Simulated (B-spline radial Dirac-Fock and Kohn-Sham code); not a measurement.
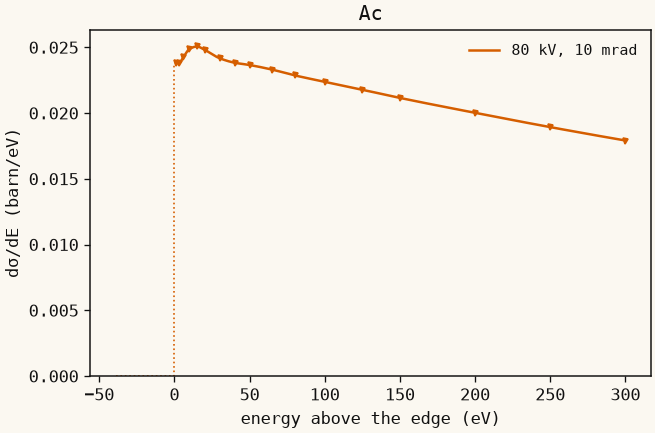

Energy-differential cross section of an inner-shell edge in electron energy loss, for the beam voltage and collection angle in the key. Species: the actinium atom, M3 (3p3/2) edge at 3909.0 eV. Method: the first Born approximation on oscillator strengths in a Dirac–Hartree–Slater potential with a Latter tail, continuum alone (no white lines or fine structure) (computed with a B-spline radial code).

What shape has the edge at 80 kV, 10 mrad?

A delayed maximum about 15 eV above the edge; the outgoing d wave must pass a centrifugal barrier.

What partial cross section goes with a 100 eV window at 80 kV, 10 mrad?

2.36 barn.
